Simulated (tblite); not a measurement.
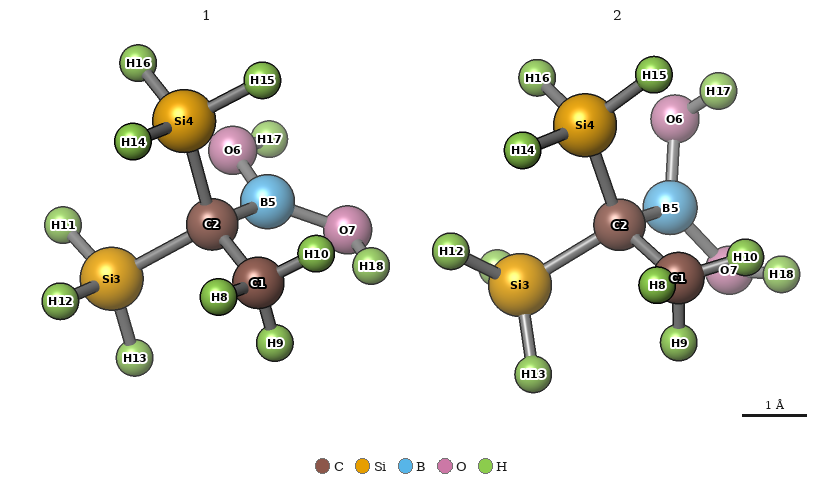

Two geometries of C$_{2}$H$_{11}$BO$_{2}$Si$_{2}$, drawn at one scale. One is the start of a relaxation, the other its converged end. A ball-and-stick model, seen at a tilt.

Computed with tblite 0.8.0, GFN2-xTB geometry optimisation, gas phase. 

Which of the two is the end point?

Answer. Structure 1 is the relaxed one. The atom that moves furthest after the best rigid fit is H17 (1.91 Å). Largest moves by element: H 1.91 Å, O 0.89 Å, C 0.27 Å, Si 0.24 Å, B 0.23 Å. Near-neighbour distances that change, for instance: B5–O6 1.475 → 1.357 Å, B5–O7 1.448 → 1.363 Å, C2–Si4 1.860 → 1.909 Å, O6–H17 1.005 → 0.958 Å. Bond angles that change, for instance: C1–C2–B5 105.0° → 113.0°, B5–O6–H17 105.9° → 113.8°, H14–Si4–H15 113.6° → 107.7°. Groups turn about B5–O6 by about 95°, B5–O7 by about 80°, C2–B5 by about 45°. Over 167 geometry steps the energy falls by 184.1 kJ/mol.

The GFN2-xTB geometry optimisation behind this (18 atoms in its input) took 2.2 s of wall time on one thread of Arm Neoverse N1, with a peak memory of 0.18 GiB. The host was shared with other jobs, which can slow a run.
